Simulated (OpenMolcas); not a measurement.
**C2HF2: single-point calculation (part 1 of 3)**

- system: C2HF2, multiplicity 2, SMILES [CH]=C(F)F
- method: CASSCF/ANO-R1, sfX2C (OpenMolcas 26.06)

The geometry comes from this level: PBE0-D4/def2-TZVP.

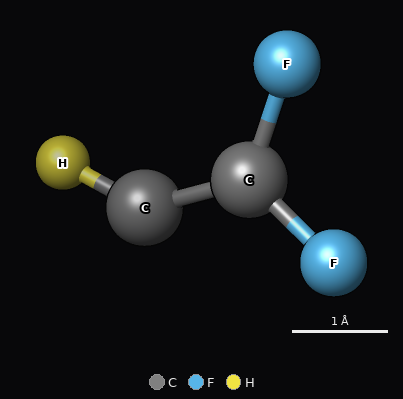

The structure (ball-and-stick view, seen at a tilt). Bond lengths as drawn: C–C 1.30 Å, C–F 1.31 to 1.32 Å and C–H 1.07 Å.

**Input**
```
&gateway
coord=geom.xyz
basis=ANO-R0
group=NoSym
&seward
&rasscf
fileorb=$CurrDir/step1.RasOrb
alter=2
1 7 15
1 17 21
spin=2
nactel=3 0 0
inactive=14
ras2=3
orblisting=Nothing
>>> COPY $Project.RunFile RUNFIL1
>>> COPY $Project.RasOrb INPORB
&gateway
coord=geom.xyz
basis=ANO-R1
group=NoSym
&seward
>>> COPY $Project.RunFile RUNFIL2
&expbas
&rasscf
fileorb=$Project.ExpOrb
spin=2
nactel=3 0 0
inactive=14
ras2=3
orblisting=Nothing
```

**File geom.xyz**
```
5

C     -0.028200     0.912700    -0.014900
C      0.163600    -0.366100     0.124600
F      1.043800    -0.911700     0.932500
F     -0.492600    -1.313200    -0.520300
H     -0.636600     1.604500    -0.563400
```

Run on 1 thread of Intel Xeon @ 2.90GHz (Ice Lake), 64 GiB of memory available, shared host.

Command:
```bash
export MOLCAS_MEM=1860
pymolcas step2.inp > step2.log
```

**Output**
```
--- Start Module: gateway ---

                                              &GATEWAY

                       available to each process: 1.9 GB of memory, 1 thread

++    Symmetry information:
      ---------------------

                    Character Table for C1

                             E
                    a        1  x, y, xy, Rz, z, xz, Ry, yz, Rx, I
--

++    Basis set information:
      ----------------------

      Basis set label: C.ANO-R...2S1P.

      Electronic valence basis set:
      ------------------
      Associated Effective Charge   6.000000 au
      Associated Actual Charge      6.000000 au
      Nuclear Model: Finite nucleus - Gaussian distribution
        Gaussian exponent, Xi/bohr**(-2):  6.80775E+08

      Shell  nPrim  nBasis  Cartesian Spherical Contaminant
         s      12       2        X
         p       7       1        X

      Basis set label: F.ANO-R...2S1P.

      Electronic valence basis set:
      ------------------
      Associated Effective Charge   9.000000 au
      Associated Actual Charge      9.000000 au
      Nuclear Model: Finite nucleus - Gaussian distribution
        Gaussian exponent, Xi/bohr**(-2):  5.35469E+08

      Shell  nPrim  nBasis  Cartesian Spherical Contaminant
         s      13       2        X
         p       8       1        X

      Basis set label: H.ANO-R...1S.

      Electronic valence basis set:
      ------------------
      Associated Effective Charge   1.000000 au
      Associated Actual Charge      1.000000 au
      Nuclear Model: Finite nucleus - Gaussian distribution
        Gaussian exponent, Xi/bohr**(-2):  2.12482E+09

      Shell  nPrim  nBasis  Cartesian Spherical Contaminant
         s       7       1        X
--

++    Molecular structure info:
      -------------------------

                    ************************************************
                    **** Cartesian Coordinates / bohr, angstrom ****
                    ************************************************

     Center  Label                x              y              z                     x              y              z
        1      C1              -0.053290       1.724753      -0.028157             -0.028200       0.912700      -0.014900
        2      C2               0.309159      -0.691829       0.235460              0.163600      -0.366100       0.124600
        3      F3               1.972496      -1.722863       1.762170              1.043800      -0.911700       0.932500
        4      F4              -0.930879      -2.481588      -0.983225             -0.492600      -1.313200      -0.520300
        5      H5              -1.203000       3.032066      -1.064672             -0.636600       1.604500      -0.563400

                    ***************************************
                    *    InterNuclear Distances / bohr    *
                    ***************************************

               1 C1            2 C2            3 F3            4 F4            5 H5
    1 C1       0.000000
    2 C2       2.457790        0.000000
    3 F3       4.381226        2.482048        0.000000
    4 F4       4.401775        2.495221        4.067240        0.000000
    5 H5       2.026144        4.224258        6.378413        5.520966        0.000000

                    *******************************************
                    *    InterNuclear Distances / angstrom    *
                    *******************************************

               1 C1            2 C2            3 F3            4 F4            5 H5
    1 C1       0.000000
    2 C2       1.300606        0.000000
    3 F3       2.318445        1.313443        0.000000
    4 F4       2.329319        1.320414        2.152291        0.000000
    5 H5       1.072189        2.235381        3.375311        2.921569        0.000000

                    **************************************
                    *    Valence Bond Angles / degree    *
                    **************************************
                          Atom centers                 Phi
                      2 C2       1 C1       5 H5       140.62
                      1 C1       2 C2       3 F3       124.98
                      1 C1       2 C2       4 F4       125.42
                      3 F3       2 C2       4 F4       109.60

           ***************************************************************
           *              Valence Dihedral Angles / degree               *
           ***************************************************************
                    Atom centers                       Phi1     Phi2     Theta
           3 F3       2 C2       1 C1       5 H5        124.98   140.62  -180.00
           4 F4       2 C2       1 C1       5 H5        125.42   140.62    -0.00
--

            Nuclear Potential Energy            109.97603990 au

--- Stop Module: gateway /rc=_RC_ALL_IS_WELL_ ---

--- Start Module: seward ---

                                              &SEWARD

                       available to each process: 1.9 GB of memory, 1 thread

               SEWARD will generate:
                  Multipole Moment integrals up to order  2
                  Kinetic Energy integrals
                  Nuclear Attraction integrals (finite nuclei - Gaussian type)
                  One-Electron Hamiltonian integrals
                  Velocity integrals
                  Relativistic X2C integrals
                  Orbital angular momentum around (  0.3436  -1.0226   0.2573 )
                  Velocity quadrupole around (  0.3436  -1.0226   0.2573 )
                  Atomic mean-field integrals
                  Two-Electron Repulsion integrals

                   Integrals are discarded if absolute value <: 1.00E-14
                   Integral cutoff threshold is set to       <: 1.00E-16

            Nuclear Potential Energy            109.97603990 au

      Basis set specifications :
      Symmetry species         a
      Basis functions           21

--- Stop Module: seward /rc=_RC_ALL_IS_WELL_ ---
--- Module seward spent 1 second ---

--- Start Module: rasscf ---

                                              &RASSCF

                       available to each process: 1.9 GB of memory, 1 thread

      Header of the ONEINT file:
      --------------------------

      OrdInt status: non-squared

      Cartesian coordinates in angstrom:
      -----------------------------------------------------
      No.  Label        X            Y            Z
      -----------------------------------------------------
       1   C1        -0.02820000   0.91270000  -0.01490000
       2   C2         0.16360000  -0.36610000   0.12460000
       3   F3         1.04380000  -0.91170000   0.93250000
       4   F4        -0.49260000  -1.31320000  -0.52030000
       5   H5        -0.63660000   1.60450000  -0.56340000
      -----------------------------------------------------
      Nuclear repulsion energy =  109.97603990

++    Wave function specifications:
      -----------------------------

      Number of closed shell electrons          28
      Number of electrons in active shells       3
      Max number of holes in RAS1 space          0
      Max nr of electrons in RAS3 space          0
      Number of inactive orbitals               14
      Number of active orbitals                  3
      Number of secondary orbitals               4
      Spin quantum number                      0.5
      State symmetry                             1
--

++    Orbital specifications:
      -----------------------

      Symmetry species                           1
                                                 a
      Frozen orbitals                            0
      Inactive orbitals                         14
      Active orbitals                            3
      RAS1 orbitals                              0
      RAS2 orbitals                              3
      RAS3 orbitals                              0
      Secondary orbitals                         4
      Deleted orbitals                           0
      Number of basis functions                 21
--

++    CI expansion specifications:
      ----------------------------

      Number of CSFs                             8
      Number of determinants                     9
      Number of root(s) required                 1
      Root chosen for geometry opt.              1
      CI root used                               1

      highest root included in the CI            1
      max. size of the explicit Hamiltonian      8
--

++    Optimization specifications:
      ----------------------------

      RASSCF algorithm: Conventional
      Maximum number of macro iterations       200
      Maximum number of SX iterations          100
      Threshold for RASSCF energy            1.000E-08
      Threshold for max MO rotation          1.000E-01
      Threshold for max BLB element          1.000E-04
      Level shift parameter                  5.000E-01
      Make Quasi-Newton update
--

      The MO-coefficients are taken from the file:
      step1.RasOrb
      Title: RASSCF canonical orbitals for CASPT2

      Total molecular charge    0.00

      Molecular orbitals exchanged:
        In symmetry  1 :   7  15
        In symmetry  1 :  17  21

      ************************************************************************************************************************
      *                                            Wave function control section                                             *
      ************************************************************************************************************************

                                         RASSCF iterations: Energy and convergence statistics
                                         ----------------------------------------------------

          iter iter root      energy       change     param      element    value   shift minimum  type update hh:mm:ss
 Nr of preliminary CI iterations:   1
        1   1    5    1  -274.93751347    0.00E+00   3.88E-01*  13  15 1 -2.33E-03*  0.28   0.00    SX    NO    0:00:00
        2   1    6    1  -274.94300818   -5.49E-03*  6.76E-02   13  15 1 -1.42E-03*  0.28   0.00    SX    NO    0:00:00
        3   1    6    1  -274.94321904   -2.11E-04*  2.70E-02   13  15 1 -5.98E-04*  0.28   0.00    SX    NO    0:00:00
        4   1    5    1  -274.94325762   -3.86E-05*  1.16E-02   13  15 1 -2.60E-04*  0.28   0.00    SX    NO    0:00:00
        5   1    5    1  -274.94326817   -1.06E-05*  1.46E-02   15  18 1  1.81E-04*  0.28   2.32    LS   YES    0:00:00
        6   1    5    1  -274.94327333   -5.16E-06* -4.49E-03   15  18 1  1.31E-04*  0.28   1.06    QN   YES    0:00:00
        7   1    5    1  -274.94327443   -1.10E-06* -4.88E-03   16  18 1  7.64E-05   0.28   2.10    LS   YES    0:00:00
        8   1    5    1  -274.94327485   -4.20E-07* -1.04E-03   13  17 1 -9.70E-05   0.28   1.02    QN   YES    0:00:00
        9   1    4    1  -274.94327490   -4.68E-08*  1.59E-04   13  17 1 -3.67E-05   0.28   1.28    QN   YES    0:00:00
       10   1    4    1  -274.94327491   -5.59E-09   5.06E-05   16  18 1  9.13E-06   0.28   1.22    QN   YES    0:00:00
      Convergence after 10 iterations
       11   1    4    1  -274.94327491   -6.71E-10   5.06E-05   11  16 1 -3.05E-06   0.28   1.22    QN   YES    0:00:00

      ************************************************************************************************************************
                                                      Wave function printout:
                       occupation of active orbitals, and spin coupling of open shells (u,d: Spin up or down)
      ************************************************************************************************************************

      Note: transformation to natural orbitals
      has been made, which may change the order of the CSFs.

      printout of CI-coefficients larger than  0.05 for root  1
      energy=    -274.943275
      conf/sym  111     Coeff  Weight
             1  2u0   0.99806 0.99613
             8  0u2   0.05391 0.00291

      Natural orbitals and occupation numbers for root  1
      sym 1:   1.993147   1.000019   0.006833

      ************************************************************************************************************************
      *                                                    Final results                                                     *
      ************************************************************************************************************************

++    Final optimization conditions:
      ------------------------------

      Average CI energy                            -274.94327491
      RASSCF energy for state  1                   -274.94327491
      Super-CI energy                                -0.00000000
      RASSCF energy change                           -0.00000000
      Max change in MO coefficients              -4.533E-05
      Max non-diagonal density matrix element     5.055E-05
      Maximum BLB matrix element                 -3.050E-06
      (orbital pair  11,  16 in symmetry   1)
      Norm of electronic gradient            8.104E-06
--

      Final state energy(ies):
      ------------------------

::    RASSCF root number  1 Total energy:   -274.94327491
      Von Neumann Entropy (Root   1) =  0.53292

      Mulliken population analysis for root number:  1
      -----------------------------------------------

++    Molecular charges:
      ------------------

      Mulliken charges per centre
      ---------------------------

                C1      C2      F3      F4      H5
      Total    6.3709  5.7165  9.1211  9.1229  0.6686

      N-E     -0.3709  0.2835 -0.1211 -0.1229  0.3314

      Total electronic charge=   31.000000

      Total            charge=   -0.000000
--

      Expectation values of various properties for root number:  1
      -----------------------------------------------------------

++    Molecular properties:
      ---------------------

      Charge (e):
                      =   -0.0000
      Dipole Moment (debye):
      Origin of the operator (angstrom)=    0.1818   -0.5411    0.1362
                   X= -4.7092E-01               Y=  4.7875E-01               Z= -4.2637E-01           Total=  7.9547E-01
      Quadrupole Moment (debye*angstrom):
      Origin of the operator (angstrom)=    0.1818   -0.5411    0.1362
                  XX= -2.2116E+01              XY= -1.3908E+00              XZ=  2.7793E-01              YY= -2.1094E+01
                  YZ= -1.2607E+00              ZZ= -2.2238E+01
      In traceless form (debye*angstrom)
                  XX= -4.4981E-01              XY= -2.0862E+00              XZ=  4.1689E-01              YY=  1.0832E+00
                  YZ= -1.8910E+00              ZZ= -6.3344E-01
--

      Mulliken spin population analysis for root number:  1
      ---------------------------------------------------

++    Molecular charges:
      ------------------

      Mulliken spin population per centre
      ---------------------------

                C1      C2      F3      F4      H5
      Total    0.9974 -0.0370  0.0116  0.0260  0.0020

      Total electronic spin=    1.000000
--

      LoProp population analysis for root number:  1
      -----------------------------------------------

++    LoProp analysis:
      ----------------

++    Static properties:
      ------------------

      LoProp Charges per center

                   C1       C2       F3       F4       H5
      Nuclear      6.0000   6.0000   9.0000   9.0000   1.0000
      Electronic  -6.3323  -5.7545  -9.0679  -9.0722  -0.7730

      Total       -0.3323   0.2455  -0.0679  -0.0722   0.2270
--

      Natural Bond Order analysis for root number:  1

++    Natural Bond Order analysis
      ---------------------------
      Based on LoProp computed density
      -------------------------------------------------------------------------------------
      Atom A       Atom B       Bond Order
      -------------------------------------------------------------------------------------
      NBO located      0.994 non-bonded electrons on atom C1
      NBO located      0.910 non-bonded electrons on atom C1
      NBO located      0.996 non-bonded electrons on atom C2
      NBO located      0.999 non-bonded electrons on atom F3
      NBO located      0.999 non-bonded electrons on atom F4
      The remaining   11.891 electrons are to be considered as diffuse
--

--

      Average orbitals are written to the RASORB file
      Natural orbitals for root   1 are written to the RASORB.1 file
      Spin density orbitals for root   1 are written to the SPDORB.1 file

--- Stop Module: rasscf /rc=_RC_ALL_IS_WELL_ ---

>>> COPY step2.RunFile RUNFIL1

>>> COPY step2.RasOrb INPORB

--- Start Module: gateway ---

                                              &GATEWAY

                       available to each process: 1.9 GB of memory, 1 thread

++    Symmetry information:
      ---------------------

                    Character Table for C1

                             E
                    a        1  x, y, xy, Rz, z, xz, Ry, yz, Rx, I
--

++    Basis set information:
      ----------------------

      Basis set label: C.ANO-R...3S2P1D.
```

Timing: the OpenMolcas run behind this (5 atoms in its input) needed 13 s on one thread of Intel Xeon Platinum 8375C (Ice Lake). The machine was shared, so the time is rough.
